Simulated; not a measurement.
# BiF2: from a guess to a relaxed structure

The task: take a trial cell of BiF2 to zero force and stress.

Computed with an electronic-structure code (DFT PBE+D3(BJ), scalar-relativistic, plane waves, PAW, unless a step's input says otherwise).

## (1) The starting structure

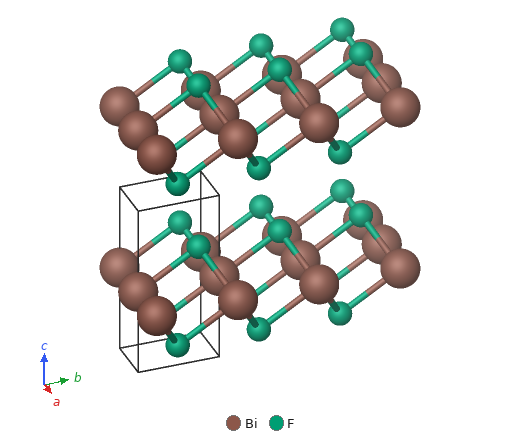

Start, viewed slightly off an axis; bismuth brown, fluorine teal. 2×3×2 cells are drawn. Atoms on the faces are drawn again on the opposite ones.

As a file:

```cif
data_structure
_symmetry_space_group_name_H-M 'P-3m1'
_symmetry_Int_Tables_number 164
_cell_length_a 3.2024
_cell_length_b 3.2024
_cell_length_c 5.0002
_cell_angle_alpha 90.000
_cell_angle_beta 90.000
_cell_angle_gamma 120.000
_cell_volume 44.41
loop_
_atom_site_label
_atom_site_type_symbol
_atom_site_symmetry_multiplicity
_atom_site_Wyckoff_symbol
_atom_site_fract_x
_atom_site_fract_y
_atom_site_fract_z
_atom_site_occupancy
Bi1 Bi 1 b 0.00000 0.00000 0.50000 1
F1 F 2 d 0.33333 0.66667 0.76380 1
```

Recipe of the guess: close-packed anion layers stacked AB|A, with sites between them filled layer by layer (P-3m1, No. 164). Its size is a rough estimate.

## (2) A first look at the guess

input.yaml reads:

```yaml
crystal:
  lattice:
    - [3.20237411, 0.0, 0.0]
    - [-1.60118706, 2.77333734, 0.0]
    - [0.0, 0.0, 5.0002058]
  atoms:
    - { symbol: Bi, position: [0.0, 0.0, 0.5] }
    - { symbol: F, position: [0.33333333, 0.66666667, 0.76379906] }
    - { symbol: F, position: [0.66666667, 0.33333333, 0.23620094] }
basis:
  ecutwfc: 420
kpoints:
  mp_grid: { grid: [6, 6, 4] }
hamiltonian:
  xc: pbe
  dispersion: d3bj
scf:
  occupations: { method: gaussian, width: 0.1 }
  lower_state_search: "off"
output:
  forces: true
  stress: true
  eigenvalues: true
```

Launch:

```console
> dft run input.yaml --threads 1 --pin off --max-ram 2048MiB --backend cpu --events-out ev --progress --plain --runs-dir out
```

Standard output, cut to the lines that bear on the results:

```text
[...]
SCF converged after 7 iterations
Free energy (F): -14011.522622 eV
[...]
E sigma→0 (E₀):  -14011.519845 eV
Entropy (-TS):   -0.005554 eV (-1.851 meV/atom)
Fermi energy:    11.527148 eV
[...]
--- Forces (eV/Å), atoms counted from 1 ---
  atom   1  Bi     0.00000000     0.00000000     0.00000000
  atom   2  F      0.00000000    -0.00000000     3.87782344
  atom   3  F     -0.00000000     0.00000000    -3.87782344
[...]
--- Stress (GPa, compression-positive) ---
       38.150606      -0.000000       0.000000
       -0.000000      38.150606      -0.000000
        0.000000      -0.000000      36.768671
  P = ⅓ Tr σ = 37.6900 GPa (376.900 kbar)
--- Band table (eV; the first three rows and the last of 24) ---
  k-point 0: bands = ["-14.8183", "-14.1244", "-13.0963", "-13.0437", "-13.0437", "-12.8549", "-12.8549", "-1.8682", "4.6646", "4.6646", "4.9356", "4.9793", "4.9793", "5.9143", "11.2868", "17.4509", "17.4509", "17.4664", "22.5948"]
[...]
```

Wall time 1.4 s (1 thread of Intel Xeon Platinum 8259CL at 2.50GHz (Skylake/Cascade Lake), shared host); peak memory 0.36 GiB.

The probe gives pressure 37.7 GPa, largest force 3.88 eV/Å, gap on this mesh none (metal). A cheap, loose relaxation comes first.

(Continued in part 2 of 3.)
